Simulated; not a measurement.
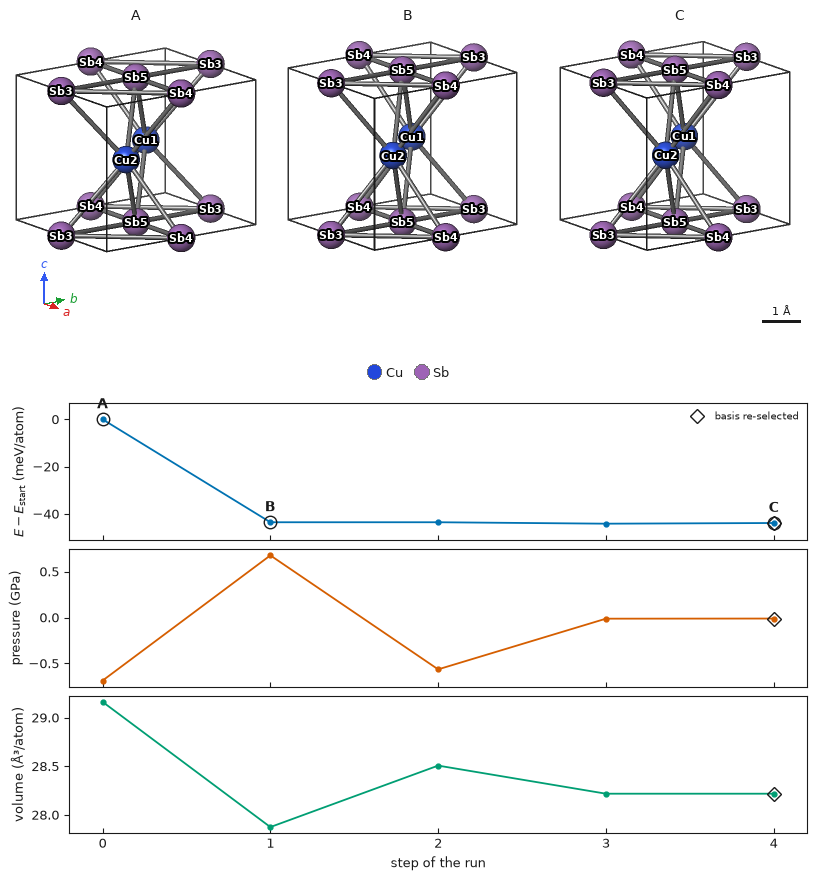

Frames of a relaxation of a crystal of Cu$_{2}$Sb$_{3}$ (a generated structure, set up in P6/mmm) (coarse preliminary run), marked on the history of the run. A ball-and-stick model of the cell of the calculation, seen slightly off an axis.

All numbers below come from DFT PBE, scalar-relativistic, plane waves, PAW. Set-up: plane-wave cutoff 420 eV; k-point mesh 3 × 3 × 4; occupations gaussian; smearing width 0.1 eV; no spin polarisation; cell and atoms relaxed; force threshold 0.04 eV/Å; at most 70 steps.

What happens along the run?

Over 3 accepted moves (4 points after the start) the energy falls by 43.9 meV per atom. All forces vanish by symmetry, so only the cell relaxes. The pressure goes from −0.69 to −0.01 GPa. The SCF was repeated once at an unchanged geometry on a basis and grid sized afresh for the cell, which shifted the energy by 0.3 meV per atom at most. No atom moves by more than 0.005 Å relative to the cell. The drawn cell changes as follows: a = b 6.533 → 6.264 Å (−4.1 %), c 3.945 → 4.152 Å (+5.3 %); the volume changes by −3.2 %. Near-neighbour distances that change, for instance: Sb3–Sb4 3.267 → 3.132 Å, Cu1–Sb3 2.729 → 2.753 Å. Among the angles between lasting bonds that change: Sb3–Cu1–Sb3 92.6° → 97.9°, Sb3–Cu1–Sb4 73.5° → 69.3°, Sb3–Cu1–Sb4 139.6° → 141.7°. The space group stays P6/mmm (No. 191). Cost: 13 s on 1 thread of Intel(R) Xeon(R) Platinum 8488C (Sapphire Rapids), on a shared host, peak memory 0.48 GiB. Energy changes below include the shifts from bases selected anew. From step 0 to 1: volume −4.4 %, energy −43.5 meV per atom. From step 1 to 4: volume +1.2 %, energy −0.3 meV per atom.

| step | E − E(0), meV/atom | pressure, GPa | volume, Å³/atom | note |
| --- | --- | --- | --- | --- |
| 0 | 0.00 | -0.69 | 29.163 |  |
| 1 | -43.53 | 0.68 | 27.875 |  |
| 2 | -43.53 | -0.56 | 28.507 |  |
| 3 | -44.14 | -0.01 | 28.218 |  |
| 4 | -43.85 | -0.01 | 28.218 | same geometry, new basis |

Limits of the set-up: the k-point mesh may be coarse for a cell with partly filled bands.
